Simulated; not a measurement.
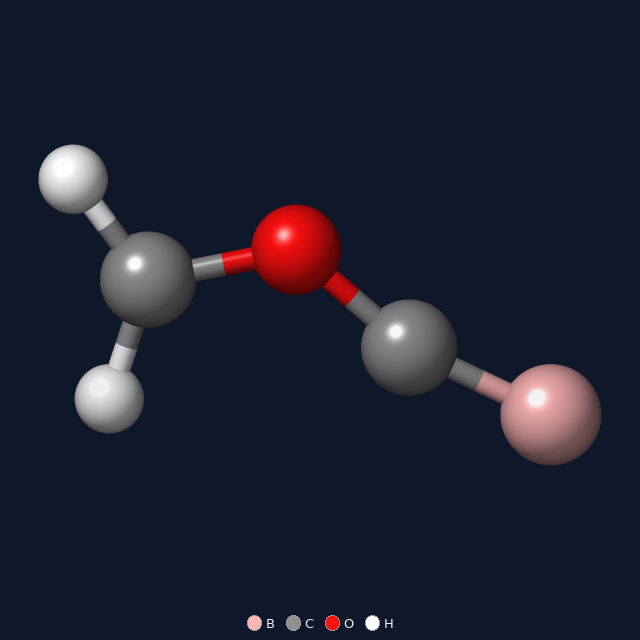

The species is neutral and a spin doublet. The geometry was computed by an optimisation with PBE-D4/def2-SVP. No frequency run is at hand to confirm it as a minimum. Properties computed with UKS PBE-D4/def2-SVP.

What does the calculation give?

The species is C2H2BO.
- dipole moment: 3.35 D
- ⟨S²⟩ of the determinant: 0.934

The determinant isn't a pure spin state (⟨S²⟩ up to 0.93).

Time and hardware: the run behind this (6 atoms in its input) needed 17 s of wall time on 2 threads of Arm Neoverse V1. The host was shared with other jobs. The program was a development build.
